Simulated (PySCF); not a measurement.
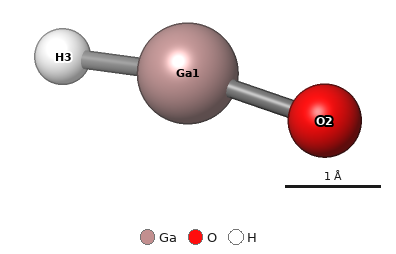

Figure 1. The input geometry (ball-and-stick view, seen at a tilt; atoms are numbered from 1 in the order of the input). Sticks mark near contacts.

GaHO: geometry relaxation

The run: geometry relaxation of GaHO. Method and program: RKS PBE0-D4/def2-TZVP, density fitting (PySCF 2.14.0).

**The input**
```python
import json, numpy as np
from pyscf import gto, scf, dft, mp, cc
EV, BOHR = 27.211386245988, 0.529177210903
mol = gto.M(atom="""
Ga -0.073439 1.108797 -0.083536
O -0.422910 0.529805 -1.612219
H 0.160490 1.907766 1.198826
""", basis="def2-tzvp", charge=0, spin=0, max_memory=7225, verbose=0)
def mean_field(mol, dm=None):
    mf = dft.RKS(mol, xc="pbe0").density_fit()
    mf.conv_tol = 1e-9; mf.grids.level = 4
    mf.kernel(dm0=dm)
    if not mf.converged: mf = mf.newton().run(mf.mo_coeff, mf.mo_occ)
    assert mf.converged
    return mf
def d4(mol):
    from pyscf.dispersion.dftd4 import DFTD4Dispersion
    real = gto.M(atom=[(mol.atom_pure_symbol(i), mol.atom_coord(i)) for i in range(3)], unit='B', charge=mol.charge, spin=None, basis='def2-svp', verbose=0)
    r = DFTD4Dispersion(real, xc="pbe0", atm=True).get_dispersion(grad=True); return r["energy"], r["gradient"]
def energy_and_gradient(mol, dm=None):
    mf = mean_field(mol, dm); e, g = d4(mol)
    return mf, (mf.e_tot + e) * EV, (mf.nuc_grad_method().kernel()[:3] + g) * EV / BOHR
out = {}
# rational-function steps on a BFGS-updated Hessian; the first Hessian (eV/A^2) comes from GFN2-xTB
H = np.load("h0.npy"); x = mol.atom_coords(unit="A").ravel(); dm = old = None; trust = 0.2; steps = []
for it in range(90):
    mol.set_geom_(x.reshape(-1, 3), unit="A"); mf, e, g = energy_and_gradient(mol, dm); g = g.ravel(); dm = mf.make_rdm1()
    print(f"relax step {it + 1}: E = {e:.6f} eV, largest force component {abs(g).max():.4f} eV/A", flush=True); steps.append([e, x.reshape(-1, 3).tolist(), (-g).reshape(-1, 3).tolist()])
    if abs(g).max() < 0.008: out['converged'] = True; break
    if old is not None:
        s, z = x - old[0], g - old[1]
        if s @ z > 1e-8: H = H + np.outer(z, z) / (s @ z) - np.outer(H @ s, H @ s) / (s @ H @ s)
        trust = max(0.03, trust / 2) if e > old[2] + 1e-4 else min(0.35, trust * 1.3)
    w, V = np.linalg.eigh(H); w = np.maximum(abs(w), 0.08); f = V.T @ g; M = np.diag(np.append(w, 0.0)); M[-1, :-1] = M[:-1, -1] = f
    dx = V @ (-f / (w - np.linalg.eigvalsh(M)[0])); big = np.linalg.norm(dx.reshape(-1, 3), axis=1).max(); dx *= min(1, trust / big)
    old = (x, g, e); x = x + dx
out.update(energy=e, forces=steps[-1][2], positions=steps[-1][1], steps=steps)
out['s2'] = mf.spin_square()[0]; out['nelec'] = mol.nelec
print(f"Total energy {out['energy']:.6f} eV, <S^2> {out['s2']:.4f}")
json.dump(out, open("out.json", "w"), default=float)
```

Machine: 4 threads of INTEL XEON PLATINUM @ 2.30GHz, 23 GiB of memory available, shared host.

Launched with:
```bash
OMP_NUM_THREADS=4 python run.py
```

**Log**
```
relax step 1: E = -54431.938696 eV, largest force component 1.3352 eV/A
relax step 2: E = -54431.991511 eV, largest force component 0.8405 eV/A
relax step 3: E = -54431.939841 eV, largest force component 1.6620 eV/A
relax step 4: E = -54431.985854 eV, largest force component 0.8249 eV/A
relax step 5: E = -54431.940069 eV, largest force component 0.5662 eV/A
relax step 6: E = -54431.976807 eV, largest force component 0.2922 eV/A
relax step 7: E = -54431.996417 eV, largest force component 0.3963 eV/A
relax step 8: E = -54431.999246 eV, largest force component 0.1012 eV/A
relax step 9: E = -54431.999455 eV, largest force component 0.0172 eV/A
relax step 10: E = -54431.999466 eV, largest force component 0.0053 eV/A
```

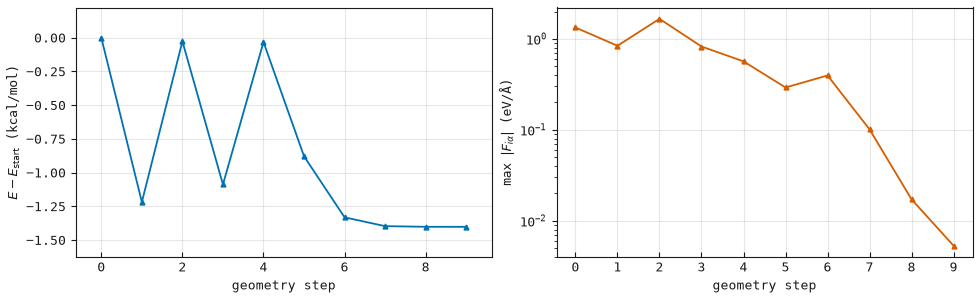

Figure 2. Progress of the relaxation, step by step (the first geometry is step 0 here and step 1 in the log).

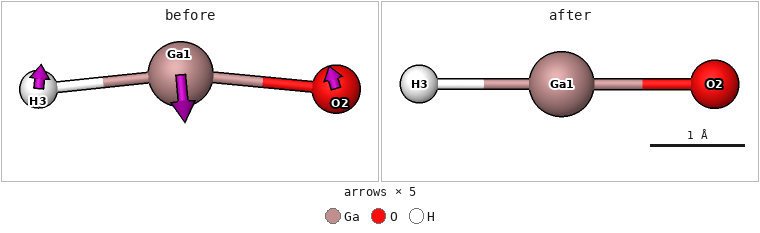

Figure 3. Before (left) and after (right) the relaxation, at one scale (ball-and-stick view, seen on its broad side). The pink arrows give the displacements, magnified 5 times. Ga1 moves most after the best rigid fit: 0.11 Å. By element the largest moves are Ga 0.11 Å, H 0.06 Å, O 0.05 Å. Distances before and after: Ga1–O2 1.672 → 1.639 Å, Ga1–H3 1.529 → 1.524 Å. Among the angles that change: O2–Ga1–H3 168.5° → 180.0°. After 9 geometry steps the energy has fallen by 1.40 kcal/mol. The largest force component goes from 1.3 to 0.0053 eV/Å. (Atoms are counted from 1 in the order of the input.)

```
Total energy -54431.999466 eV, <S^2> 0.0000
```

**Trajectory as extended XYZ (Å, eV, eV/Å), 10 frames, from step=1 to step=10**
```
3
Properties=species:S:1:pos:R:3:forces:R:3 step=1 energy=-54431.93870
Ga   -0.0734    1.1088   -0.0835   -0.3980  -0.0153  -1.3352
O    -0.4229    0.5298   -1.6122    0.3309   0.2387   1.2489
H     0.1605    1.9078    1.1988    0.0683  -0.2244   0.0863
3
Properties=species:S:1:pos:R:3:forces:R:3 step=2 energy=-54431.99151
Ga   -0.1108    1.2083   -0.1447    0.1935   0.3384   0.8405
O    -0.3969    0.4847   -1.5683   -0.1532  -0.3164  -0.7051
H     0.1766    1.8496    1.2159   -0.0407  -0.0216  -0.1366
3
Properties=species:S:1:pos:R:3:forces:R:3 step=3 energy=-54431.93984
Ga   -0.0925    1.2450   -0.1425   -0.3550  -1.4284  -1.6620
O    -0.3323    0.2470   -1.4850    0.3023   1.2408   1.5346
H     0.0930    2.0516    1.1248    0.0508   0.1880   0.1284
3
Properties=species:S:1:pos:R:3:forces:R:3 step=4 energy=-54431.98585
Ga   -0.1445    1.1978   -0.1164    0.0775  -0.4203  -0.8249
O    -0.3265    0.3660   -1.5369   -0.0083   0.3526   0.6573
H     0.1378    1.9803    1.1496   -0.0676   0.0687   0.1695
3
Properties=species:S:1:pos:R:3:forces:R:3 step=5 energy=-54431.94007
Ga    0.0192    1.1852   -0.1566   -0.4522   0.3128   0.5662
O    -0.4404    0.4497   -1.5375    0.1524  -0.2452  -0.4477
H     0.0889    1.9101    1.1921    0.3014  -0.0682  -0.1169
3
Properties=species:S:1:pos:R:3:forces:R:3 step=6 energy=-54431.97681
Ga   -0.0256    1.1907   -0.1481   -0.2922   0.1640   0.2868
O    -0.4731    0.4329   -1.5242    0.1010  -0.1515  -0.2683
H     0.1705    1.9224    1.1741    0.1927  -0.0121  -0.0163
3
Properties=species:S:1:pos:R:3:forces:R:3 step=7 energy=-54431.99642
Ga   -0.1090    1.2082   -0.1300    0.1392   0.1994   0.3963
O    -0.4080    0.4078   -1.5238   -0.0617  -0.0879  -0.1748
H     0.2031    1.9473    1.1844   -0.0782  -0.1123  -0.2229
3
Properties=species:S:1:pos:R:3:forces:R:3 step=8 energy=-54431.99925
Ga   -0.1039    1.2052   -0.1249   -0.0008  -0.0550  -0.1012
O    -0.3771    0.4078   -1.5315   -0.0012   0.0206   0.0383
H     0.1605    1.9442    1.1761    0.0024   0.0336   0.0614
3
Properties=species:S:1:pos:R:3:forces:R:3 step=9 energy=-54431.99945
Ga   -0.0974    1.2008   -0.1329   -0.0039   0.0104   0.0156
O    -0.3922    0.4061   -1.5352   -0.0004  -0.0103  -0.0172
H     0.1726    1.9407    1.1712    0.0037  -0.0008   0.0001
3
Properties=species:S:1:pos:R:3:forces:R:3 step=10 energy=-54431.99947
Ga   -0.1009    1.1988   -0.1387   -0.0002  -0.0007   0.0003
O    -0.3912    0.4039   -1.5424    0.0008   0.0026   0.0034
H     0.1689    1.9374    1.1667   -0.0010  -0.0025  -0.0053
```

**Summary**

| quantity | value |
| --- | --- |
| outcome | converged |
| total energy | −54431.9995 eV |
| largest force (length of the vector) at the end | 0.006 eV/Å |
| wall time | 16 s (CPU time 51 s) |
| peak memory | 0.85 GiB |

Hardware: 4 threads of Intel Xeon Platinum 8581C. The machine was shared with other jobs.
